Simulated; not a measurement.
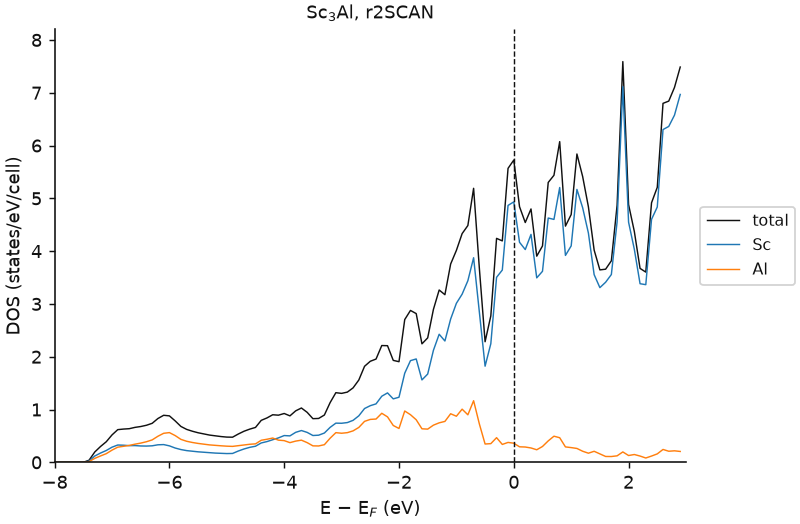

Density of states of Sc₃Al, space group Pmmm (No. 47), 4 atoms in the cell. Computed with an electronic-structure code: DFT r2SCAN, scalar-relativistic, plane waves, PAW, no spin polarisation, 14×10×8 k mesh, 500 eV cutoff, Gaussian smearing of 0.1 eV. Energies are counted from the Fermi level. The partial curves are projected on Löwdin-orthogonalised atomic shells.

It is a metal. The density of states at the Fermi level is about 5 per eV and cell (mean within 0.25 eV), or 1.2 per atom. By projected weight, the states within 0.3 eV of the Fermi level are Sc almost alone.

The structure is an invented one, so it need not be a known or stable phase. The run has no spin polarisation, and a density of states this high at the Fermi level may favour a magnetic state.

Cost: the r2SCAN single point behind this (4 atoms in its input) took 52 s on one thread of AMD EPYC 9R45 (Zen 5), with a peak memory of 1.1 GiB. The host was shared with other jobs. The program was a development build.
